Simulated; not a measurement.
**MoWSe2S2 interface cell: levels of theory**

The task, for MoWSe2S2 interface cell: compare levels of theory; the runs are relaxing the atoms and single point.

Method: DFT PBE+D3(BJ), scalar-relativistic, plane waves, PAW, and further levels as typed in the inputs.

**1. Starting point**

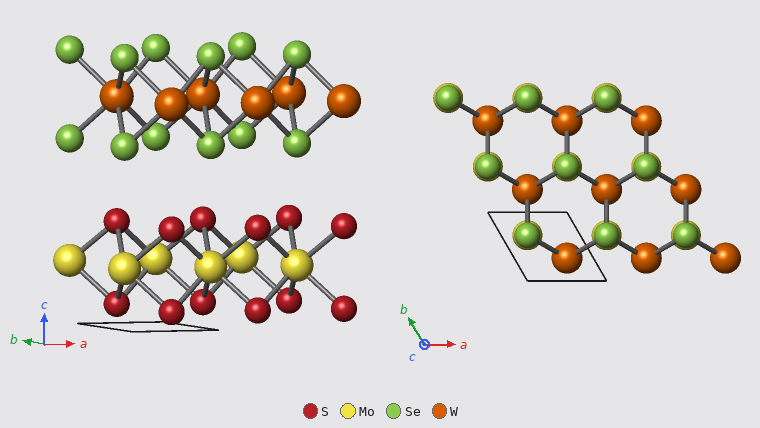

The starting structure, seen from the side (left, normal up) and from above (right) (sulfur red, molybdenum yellow, selenium green, tungsten orange). 3×3×1 cells are drawn.

Coordinates:

```
CELL_PARAMETERS angstrom
3.28000 0.00000 0.00000
-1.64000 2.84056 0.00000
0.00000 0.00000 25.54500
ATOMIC_POSITIONS crystal
S 0.66667 0.33333 0.31317
Mo 0.33333 0.66667 0.37444
S 0.66667 0.33333 0.43570
Se 0.33333 0.66667 0.55529
W 0.66667 0.33333 0.62106
Se 0.33333 0.66667 0.68683
```

**2. Relaxing the atoms: MoWSe2S2 interface cell, no spin**

File input.yaml:

```yaml
crystal:
  lattice:
    - [3.28, 0.0, 0.0]
    - [-1.64, 2.8405633244, 0.0]
    - [0.0, 0.0, 25.545]
  atoms:
    - { symbol: S, position: [0.6666666667, 0.3333333333, 0.3131728323] }
    - { symbol: Mo, position: [0.3333333333, 0.6666666667, 0.3744372676] }
    - { symbol: S, position: [0.6666666667, 0.3333333333, 0.4357017029] }
    - { symbol: Se, position: [0.3333333333, 0.6666666667, 0.5552945782] }
    - { symbol: W, position: [0.6666666667, 0.3333333333, 0.621060873] }
    - { symbol: Se, position: [0.3333333333, 0.6666666667, 0.6868271677] }
scf:
  occupations: { method: gaussian, width: 0.01 }
  n_extra_bands: 6
output:
  forces: true
  stress: false
  write_density: true
  write_potential: true
  elf: true
  volumetric_format: npy
kpoints:
  mp_grid: { grid: [12, 12, 1] }
efield:
  axis: 3
  dipole_correction: true
hamiltonian:
  xc: pbe
  dispersion: d3bj
relax:
  f_tol: 0.005
  max_steps: 120
```

Launch:

```
$ dft run input.yaml --threads 4 --pin off --max-ram 11264MiB --backend cpu --events-out ev --progress --plain --runs-dir out
```

What it wrote:

```text
Warning: RAYON_NUM_THREADS=4 ignored (pool sized by the plan → 4); use --threads N
scf.n_extra_bands = 6 over 36 filled bands (N_el = 72.0): the run solves 42 bands
Engine: dft, x86_64-unknown-linux-gnu
Pseudopotentials: kind: paw
Pseudopotential: S, paw, valence charge 6, recommended cutoff 420 eV (normal), S.paw
Pseudopotential: Mo, paw, valence charge 14, recommended cutoff 420 eV (normal), Mo.paw
Pseudopotential: Se, paw, valence charge 16, recommended cutoff 420 eV (normal), Se.paw
Pseudopotential: W, paw, valence charge 14, recommended cutoff 420 eV (normal), W.paw
Functional definition: PBE
  parameter kappa = 0.804
  parameter beta = 0.06672455060314922
  exchange = pbe_x(kappa = kappa, mu = beta*pi^2/3)
  correlation = pbe_c(beta = beta)
Crystal: 6 atoms, lattice volume = 238.004 Å³
Basis set: ecut = 420 eV, 4729 PW (Γ), exchange–correlation on 48×48×360 points (8 copies of the dense FFT grid, shifted against one another)
Bands: 42, of which v1, the nominal top of the filled ones, is band 36 counted from 1 (35 counted from 0)
Symmetry: 6 space group operations
Space group: P3m1 (ITA 156), of the structure as read, at distance tolerance 6.2e-5 Å
k-points: 19 of 144 (time reversal used)
Non-local potential: S, projectors of the file, l = 0: 2, l = 1: 2, l = 2: 2
Non-local potential: Mo, projectors of the file, l = 0: 3, l = 1: 2, l = 2: 2, l = 3: 1
Non-local potential: Se, projectors of the file, l = 0: 2, l = 1: 2, l = 2: 3, l = 3: 1
Non-local potential: W, projectors of the file, l = 0: 3, l = 1: 2, l = 2: 2, l = 3: 1
PAW form: soft (Blöchl's): semilocal exchange-correlation on the pseudo side does not see the compensation charge
PAW one-centre angular grid: S, 110 points (default); XC on 64 Gauss nodes
PAW one-centre angular grid: Mo, 590 points (default); XC on 64 Gauss nodes
PAW one-centre angular grid: Se, 590 points (default); XC on 64 Gauss nodes
PAW one-centre angular grid: W, 590 points (default); XC on 64 Gauss nodes
Initial density: superposition of atomic densities (neutral atoms: chi_scale 0, normalization atom), corrected by the library's trained network
Initial wavefunctions: pseudopotential atomic-orbital guess
Functional: x = pbe(κ = 0.804, μ = 0.2195149727645171), c = pbe(β = 0.06672455060314922)
SCF iter   1: F=—  HF=-28089.563943 eV  |F-HF|=—  |Δ(HF+E_count)|=         —  Δρ=3.61e-3  dr2=9.37e-2  ethr=1.77e-3  p=0.042 e·Å  D=3.17e-2 V/Å  ΔV_dip=-0.81 eV  dr2_dipole=1.72e-2  V_vac-E_F(+/−)=4.23/5.04 eV  ⟨swp⟩=9.4  Hψ=3472  notcnv=0
efield: sawtooth ramp at fractional position 0.9500 (placed from the atoms, in the widest stretch of the axis that holds none; the zero of the levels goes with the place), width 0.1000; the density the first Hamiltonian is built on has a dipole p = 0.042 e·Å; the dipole correction subtracts the counter field D = 3.17e-2 V/Å, which shifts the + side's vacuum level by -0.81 eV against the − side's; the planar-averaged density in the ramp window peaks in size at 4.4e-5 e/Å³
preconditioner: auto → Resta (q_TF=auto, 2.235 Å⁻¹)  ε∞=4.6  [insulator: Δε(μ)=0.876 eV  Ē_g=7.645 eV  σ=0.010 eV  W_gap=1.00  n_scr=36 (ndim 8)  ℏωp=14.4 eV  f_vac=0.503  D(μ)=0.00/eV (n_scr^D=0)  ε∞_Penn≈4.6  vacuum switching on, ρ_ref=4.2e-3 e/Å³]
SCF iter   2: F=—  HF=-28089.561029 eV  |F-HF|=—  |Δ(HF+E_count)|=   2.91e-3  Δρ=2.28e-3  dr2=2.66e-2  ethr=1.30e-4  p=0.016 e·Å  D=1.23e-2 V/Å  ΔV_dip=-0.31 eV  dr2_dipole=3.21e-4  V_vac-E_F(+/−)=4.73/5.04 eV  ⟨swp⟩=2.8  Hψ=1293  notcnv=0  defer=27
SCF iter   3: F=—  HF=-28089.560515 eV  |F-HF|=—  |Δ(HF+E_count)|=   5.14e-4  Δρ=1.28e-3  dr2=5.18e-3  ethr=3.69e-5  p=0.018 e·Å  D=1.37e-2 V/Å  ΔV_dip=-0.35 eV  dr2_dipole=8.10e-4  V_vac-E_F(+/−)=4.65/5.00 eV  ⟨swp⟩=2.2  Hψ=1086  notcnv=0  defer=27
SCF iter   4: F=—  HF=-28089.561163 eV  |F-HF|=—  |Δ(HF+E_count)|=   6.48e-4  Δρ=5.03e-4  dr2=8.73e-4  ethr=7.20e-6  p=0.011 e·Å  D=8.59e-3 V/Å  ΔV_dip=-0.22 eV  dr2_dipole=2.04e-5  V_vac-E_F(+/−)=4.75/4.97 eV  ⟨swp⟩=2.6  Hψ=1159  notcnv=0  defer=27
SCF iter   5: F=—  HF=-28089.561207 eV  |F-HF|=—  |Δ(HF+E_count)|=   4.42e-5  Δρ=1.87e-4  dr2=2.16e-4  ethr=1.21e-6  p=0.009 e·Å  D=6.90e-3 V/Å  ΔV_dip=-0.18 eV  dr2_dipole=1.38e-5  V_vac-E_F(+/−)=4.77/4.94 eV  ⟨swp⟩=2.1  Hψ=1180  notcnv=0  defer=27
SCF iter   6: F=—  HF=-28089.560975 eV  |F-HF|=—  |Δ(HF+E_count)|=   2.32e-4  Δρ=7.01e-5  dr2=1.55e-5  ethr=3.00e-7  p=0.008 e·Å  D=6.24e-3 V/Å  ΔV_dip=-0.16 eV  dr2_dipole=7.66e-8  V_vac-E_F(+/−)=4.78/4.94 eV  ⟨swp⟩=2.1  Hψ=980  notcnv=0  defer=27
SCF iter   7: F=—  HF=-28089.560979 eV  |F-HF|=—  |Δ(HF+E_count)|=   4.37e-6  Δρ=2.17e-5  dr2=1.47e-6  ethr=2.16e-8  p=0.008 e·Å  D=6.21e-3 V/Å  ΔV_dip=-0.16 eV  dr2_dipole=6.51e-8  V_vac-E_F(+/−)=4.78/4.94 eV  ⟨swp⟩=2.1  Hψ=1072  notcnv=0  defer=27
SCF iter   8: F=—  HF=-28089.560980 eV  |F-HF|=—  |Δ(HF+E_count)|=   8.61e-7  Δρ=1.16e-5  dr2=9.89e-7  ethr=8.68e-10  p=0.008 e·Å  D=6.28e-3 V/Å  ΔV_dip=-0.16 eV  dr2_dipole=1.15e-7  V_vac-E_F(+/−)=4.78/4.94 eV  ⟨swp⟩=11.9  Hψ=7717  notcnv=0
SCF iter   9: F=-28089.560980 eV  HF=-28089.560980 eV  |F-HF|=2.62e-8  |Δ(HF+E_count)|=   4.18e-9  Δρ=3.25e-6  dr2=3.03e-8  ethr=8.68e-10  p=0.008 e·Å  D=6.26e-3 V/Å  ΔV_dip=-0.16 eV  dr2_dipole=3.40e-9  V_vac-E_F(+/−)=4.78/4.94 eV  ⟨swp⟩=9.4  Hψ=6079  notcnv=0
SCF 1 converged in 9 iterations: F = -28089.560980 eV  dr2 = 3.03e-8
relax step   1: F+E_penalty+E_count = -28089.56098019 eV  Δ(F+E_penalty+E_count) = +0.000e0 eV  max|allowed force component| = 6.694e-1 eV/Å  Δτ_max = 0.0000 Å  (9 SCF iters, dr2 threshold 6.25e-7 eV, accepted)
[... 13 lines left out ...]
relax step   2: F+E_penalty+E_count = -28089.57162989 eV  Δ(F+E_penalty+E_count) = -1.065e-2 eV  max|allowed force component| = 4.653e-1 eV/Å  Δτ_max = 0.1938 Å  (7 SCF iters, dr2 threshold 2.80e-5 eV, accepted)
[... 10 lines left out ...]
relax step   3: F+E_penalty+E_count = -28089.58760067 eV  Δ(F+E_penalty+E_count) = -1.597e-2 eV  max|allowed force component| = 1.212e-1 eV/Å  Δτ_max = 0.1363 Å  (7 SCF iters, dr2 threshold 1.35e-5 eV, accepted)
[... 10 lines left out ...]
relax step   4: F+E_penalty+E_count = -28089.59001713 eV  Δ(F+E_penalty+E_count) = -2.416e-3 eV  max|allowed force component| = 7.909e-2 eV/Å  Δτ_max = 0.0544 Å  (7 SCF iters, dr2 threshold 9.96e-7 eV, accepted)
[... 9 lines left out ...]
relax step   5: F+E_penalty+E_count = -28089.59034448 eV  Δ(F+E_penalty+E_count) = -3.274e-4 eV  max|allowed force component| = 4.124e-3 eV/Å  Δτ_max = 0.0053 Å  (5 SCF iters, dr2 threshold 4.24e-7 eV, accepted)
[... 6 lines left out ...]
relax step   6: F+E_penalty+E_count = -28089.59034460 eV  Δ(F+E_penalty+E_count) = -1.174e-7 eV  max|allowed force component| = 4.084e-3 eV/Å  Δτ_max = 0.0000 Å  (3 SCF iters, accepted)
NSCF: frozen V_eff on 19 k-points
the band table was solved once a step of the walk had ended and its energy, with any forces and stress, was formed, with the checks that follow a solve (4077 applications of the Hamiltonian). They found nothing against the state; the energy, forces and stress were not computed again (output.eigenvalues in the input reference)
WARN: The output density's exchange-correlation potential varies sharply where the density is thin. Do not read a vacuum level from v_tot or v_xc, or from such a field of the output density. On a cell that repeats whose density bears no net charge and no dipole along the vacuum's axis use v_es (v_loc + v_h of the components); under efield.dipole_correction with no amplitude use v_es + v_field, which holds any external_charges[].barrier, or the levels of the report's work_function block, which leave it out; under a non-zero efield.amplitude the vacuum is tilted and has no level; on a cell that repeats and bears such a dipole with no correction it is tilted too, and efield.dipole_correction with no amplitude gives each side of its ramp a level where efield: is served; in a cell that repeats whose density bears a net charge (total_charge, or a fill off its count) it is curved and has none; of a slab under crystal.periodic whose density bears no net charge use v_es, which has a level on each side, short of where the two are joined; of another it falls or rises all the way out and has none; of a slab beside external_charges read slab_vacuum_level instead, which it has where they leave it neutral. The grid or the basis barely resolves most such structure, and the values can differ between equally converged runs; as a rule a tighter scf.convergence.dr2_threshold does not remove it. Where the density itself ripples (under the LDA too) a higher basis.ecutwfc lessens it. The files hold the spikes' plane waves up to the density's cutoff. Files: v_tot_of_output_density and the like, and their columns of v_z.tsv (output.write_potential); v_xc_of_output_density and the like, and their columns of v_comp_z.tsv (output.write_potential_components). Measured: with its Gaussian average of σ = 0.25 Å subtracted twice, the exchange-correlation potential is over 0.1 eV at 2 of the grid points where the equally averaged density (valence and model cores) is under 1e-3 e/Å³, and 0.129 eV at the most among them, at an averaged density of 3.2e-9 e/Å³. See output.write_potential in the manual, Limitations
SCF converged after 3 iterations
Free energy (F): -28089.590345 eV
Harris-Foulkes:  -28089.590345 eV  (|F-HF|=3.00e-9)
Internal energy: -28089.590345 eV  (E = F + TS)
E sigma→0 (E₀):  -28089.590345 eV
Fermi energy:    3.308846 eV
Dipole field:    D = 0.006277 V/Å  (p = 0.008256 e·Å, saw-weighted, corrected)
Work function:   Φ+ = 4.8120 eV   Φ− = 4.9724 eV
Levels:          The Fermi level and band energies are counted from a zero that moves with the ramp; work functions are not
--- Per-component energies (eV) ---
  E_band       = -1645.324618
  E_kinetic    = 1342.015065
  E_local      = -75261.656946  (includes V_loc(G=0)·N_el)
  E_nonlocal   = -990.849687
  E_hartree    = 36973.231108
  E_xc         = -853.606032
  E_vxc        = -839.841661  (∫ρ·V_xc dr)
  E_paw        = -16786.917965  (= ΣΔE_a)
  E_vpaw       = 158.904487  (= ΣTr[D̂ρ^β])
  E_aug_tail   = -0.001204  (compensation charges beyond the density's cutoff)
  E_efield     = 0.000026  (sawtooth field / dipole correction)
  E_vefield    = -0.362066  (∫n·V_field dr)
  E_ewald      = 27490.458952
  E_disp       = -2.263662  (pairwise vdW)
  E_smearing   = -0.000000  (= −TS)
  E_closure    = -0.000000  (closes the sum)
  Σ components = -28089.590345   (vs F -28089.590345, Δ=0.00e0)
--- Forces (eV/Å), atoms counted from 1 ---
  atom   1  S      0.00000000    -0.00000000     0.00108104
  atom   2  Mo     0.00000000    -0.00000000     0.00256028
  atom   3  S      0.00000000    -0.00000000    -0.00278269
  atom   4  Se     0.00000000     0.00000000     0.00407920
  atom   5  W      0.00000000    -0.00000000    -0.00112352
  atom   6  Se     0.00000000     0.00000000    -0.00384418
  max |Σ_I F_I| component: 2.99e-5 eV/Å
--- Band table (eV; the first three rows and the last of 19) ---
  k-point 0: bands = ["-70.8851", "-58.7177", "-44.4837", "-44.4837", "-44.4717", "-44.4717", "-44.4562", "-44.4562", "-44.4448", "-44.4392", "-44.4392", "-44.4258", "-35.1766", "-35.0340", "-35.0340", "-32.7952", "-32.6942", "-32.6942", "-11.8268", "-11.6250", "-10.5895", "-10.2357", "-3.5268", "-2.8960", "-0.5778", "-0.5778", "0.2183", "0.5117", "0.5117", "0.7734", "0.7734", "1.4054", "1.9067", "1.9067", "2.4258", "3.1138", "4.7637", "4.7637", "5.0898", "5.0898", "6.0640", "6.0640"]
[... 3 lines left out ...]
--- Relaxed structure (6 steps of the walk, 6 accepted, 0 SCFs on fresh bases) ---
  F+E_penalty+E_count = -28089.59034460 eV   max|allowed force component| = 4.084e-3 eV/Å
  atoms:
    - { symbol: S, position: [0.6666666666666666, 0.3333333333333333, 0.31697205415924296] }
    - { symbol: Mo, position: [0.3333333333333333, 0.6666666666666666, 0.3767401135367559] }
    - { symbol: S, position: [0.6666666666666666, 0.3333333333333333, 0.4364821043956887] }
    - { symbol: Se, position: [0.3333333333333333, 0.6666666666666666, 0.5527766509956562] }
    - { symbol: W, position: [0.6666666666666666, 0.3333333333333333, 0.6187542468523506] }
    - { symbol: Se, position: [0.3333333333333333, 0.6666666666666666, 0.6847692517603053] }
```

Run time: 14 s. Hardware: 4 threads of Intel Xeon 6975P-C (Granite Rapids), shared host; peak memory 0.72 GiB.

The steps of the relaxation:

```csv
step,E - E(step 1) (eV/cell),largest force component (eV/Å)
1,0.0000,0.6694
2,-0.0107,0.4653
3,-0.0266,0.1212
4,-0.0290,0.0791
5,-0.0294,0.0041
6,-0.0294,0.0041
```

Step 1 is the start.

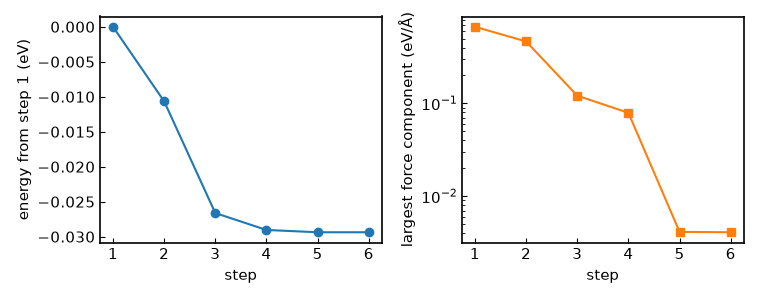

Energy and largest force along the relaxation.

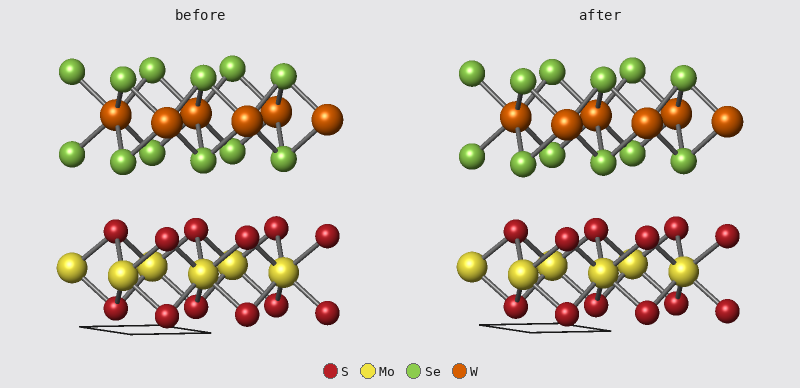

The structure before (left) and after (right) the relaxation, drawn at the same scale.

The cell repeats along c, and a dipole correction in the vacuum removes the field between the copies.

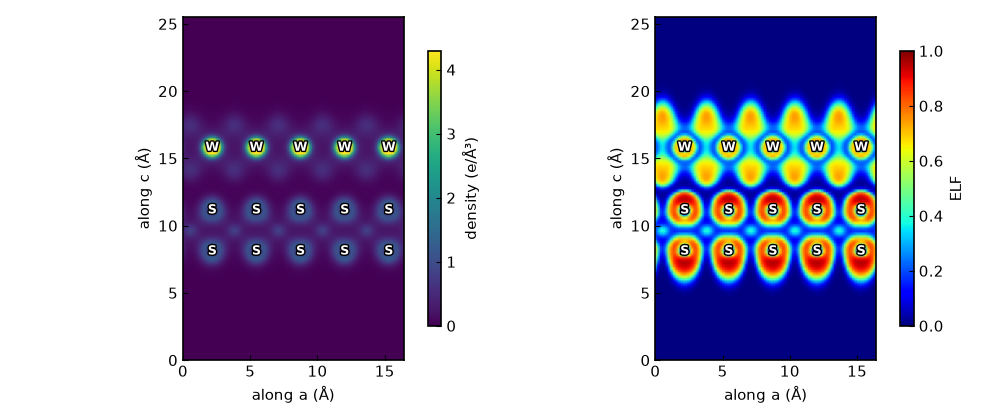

Density (left) and ELF (right) in a lattice plane of the grid's cell (edges 3.28 and 25.55 Å, at 0.333 of the third edge), which holds S and W. Only atoms in the plane are labelled; the density scale stops at 4.29 e/Å³. Both are smooth fields of the valence electrons: close to the nuclei they are not physical.

Maxima of ELF outside the ion cores: 0.96 beside S, off the lines to its neighbours, 0.9 Å from S; 0.89 beside Se, off the lines to its neighbours, 0.9 Å from Se; 0.87 on the S–Mo line, 0.8 Å from S.

**3. Single point: LDA**

It takes the final geometry of step 2.

File input.yaml:

```yaml
crystal:
  lattice:
    - [3.28, 0.0, 0.0]
    - [-1.64, 2.8405633244, 0.0]
    - [0.0, 0.0, 25.545]
  atoms:
    - { symbol: S, position: [0.6666666667, 0.3333333333, 0.3169720542] }
    - { symbol: Mo, position: [0.3333333333, 0.6666666667, 0.3767401135] }
    - { symbol: S, position: [0.6666666667, 0.3333333333, 0.4364821044] }
    - { symbol: Se, position: [0.3333333333, 0.6666666667, 0.552776651] }
    - { symbol: W, position: [0.6666666667, 0.3333333333, 0.6187542469] }
    - { symbol: Se, position: [0.3333333333, 0.6666666667, 0.6847692518] }
scf:
  occupations: { method: gaussian, width: 0.01 }
  n_extra_bands: 6
output:
  eigenvalues: true
kpoints:
  mp_grid: { grid: [12, 12, 1] }
efield:
  axis: 3
  dipole_correction: true
hamiltonian:
  xc: lda
```

Launch:

```
$ dft run input.yaml --threads 4 --pin off --max-ram 11264MiB --backend cpu --events-out ev --progress --plain --runs-dir out
```

What it wrote, cut to the lines that bear on the results:

```text
Warning: RAYON_NUM_THREADS=4 ignored (pool sized by the plan → 4); use --threads N
scf.n_extra_bands = 6 over 36 filled bands (N_el = 72.0): the run solves 42 bands
[...]
[... 5 set-up lines as earlier in the session ...]
Functional definition: SPW92
[...]
Crystal: 6 atoms, lattice volume = 238.004 Å³
Basis set: ecut = 420 eV, 4729 PW (Γ)
Bands: 42, of which v1, the nominal top of the filled ones, is band 36 counted from 1 (35 counted from 0)
[... 2 set-up lines as earlier in the session ...]
k-points: 19 of 144 (time reversal used)
[...]
SCF iter   1: F=—  HF=-27482.722085 eV  |F-HF|=—  |Δ(HF+E_count)|=         —  Δρ=5.21e-3  dr2=1.31e-1  ethr=1.77e-3  p=0.043 e·Å  D=3.30e-2 V/Å  ΔV_dip=-0.84 eV  dr2_dipole=2.50e-2  V_vac-E_F(+/−)=4.50/5.34 eV  ⟨swp⟩=9.7  Hψ=3530  notcnv=0
[...]
SCF iter   9: F=-27482.701690 eV  HF=-27482.701690 eV  |F-HF|=1.25e-8  |Δ(HF+E_count)|=   1.67e-7  Δρ=3.39e-6  dr2=5.64e-8  ethr=1.39e-10  p=0.008 e·Å  D=6.16e-3 V/Å  ΔV_dip=-0.16 eV  dr2_dipole=4.65e-9  V_vac-E_F(+/−)=5.05/5.21 eV  ⟨swp⟩=8.6  Hψ=2992  notcnv=0
[...]
SCF converged after 9 iterations
Free energy (F): -27482.701690 eV
[...]
E sigma→0 (E₀):  -27482.701690 eV
Fermi energy:    3.053140 eV
Dipole field:    D = 0.006245 V/Å  (p = 0.008214 e·Å, saw-weighted, corrected)
Work function:   Φ+ = 5.0525 eV   Φ− = 5.2120 eV
Levels:          The Fermi level and band energies are counted from a zero that moves with the ramp; work functions are not
[...]
--- Band table (eV; the first three rows and the last of 19) ---
[...]
```

It took 3.1 s on 4 threads of Intel Xeon 6975P-C (Granite Rapids), shared host; peak memory 0.64 GiB.

**4. Single point: PBE**

It takes the final geometry of step 2.

Edit input.yaml of step 3 so:

```diff
@@ -23,2 +23,2 @@
 hamiltonian:
-  xc: lda
+  xc: pbe
```

Launch:

```
$ dft run input.yaml --threads 4 --pin off --max-ram 11264MiB --backend cpu --events-out ev --progress --plain --runs-dir out
```

What it wrote, cut to the lines that bear on the results:

```text
[...]
SCF converged after 9 iterations
Free energy (F): -28087.326702 eV
[...]
E sigma→0 (E₀):  -28087.326702 eV
Fermi energy:    3.308751 eV
Dipole field:    D = 0.006242 V/Å  (p = 0.008210 e·Å, saw-weighted, corrected)
Work function:   Φ+ = 4.8126 eV   Φ− = 4.9721 eV
Levels:          The Fermi level and band energies are counted from a zero that moves with the ramp; work functions are not
[...]
--- Band table (eV; the first three rows and the last of 19) ---
[...]
```

It took 3 s on 4 threads of Intel Xeon 6975P-C (Granite Rapids), shared host; peak memory 0.66 GiB.

(Part 1 of 2 ends here.)
